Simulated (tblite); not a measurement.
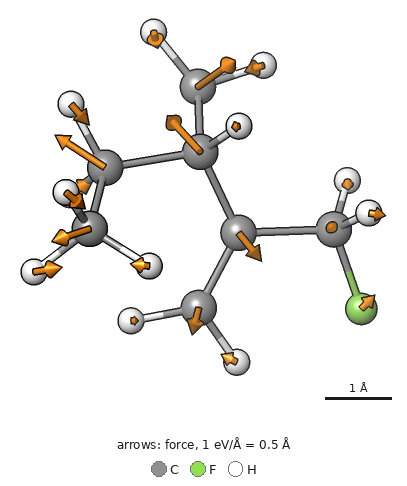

Starting geometry of C7H12F (multiplicity 2) with the computed forces as orange arrows. A ball-and-stick model, seen at a tilt.

These are results of GFN2-xTB geometry optimisation, gas phase (tblite), not measurements. 

### What follows when this structure is relaxed?

It isn't relaxed: the largest force vector, on a C atom, is 2.42 eV/Å. The final displacements have little in common with the starting forces (cosine between the two patterns 0.17). Over 168 geometry steps the energy falls by 19.5 kcal/mol. An H atom moves most after the best rigid fit: 1.47 Å. By element the largest moves are H 1.47 Å, C 0.70 Å, F 0.45 Å. Among the contacts that change: C–C 1.541 → 1.477 Å, C–C 1.474 → 1.527 Å, C–H 1.127 → 1.092 Å, C–H 1.097 → 1.073 Å. Bond angles that change, for instance: C–C–C 104.0° → 112.9°, C–C–H 112.2° → 120.6°, C–C–H 112.2° → 119.7°. Among other motions, groups turn about C–C by about 45°, C–C by about 35°.

Cost: the GFN2-xTB geometry optimisation behind this (20 atoms in its input) needed 1.9 s of wall time on one thread of Intel Xeon Platinum 8259CL, with a peak memory of 0.18 GiB. The host was shared with other jobs, which can slow a run.
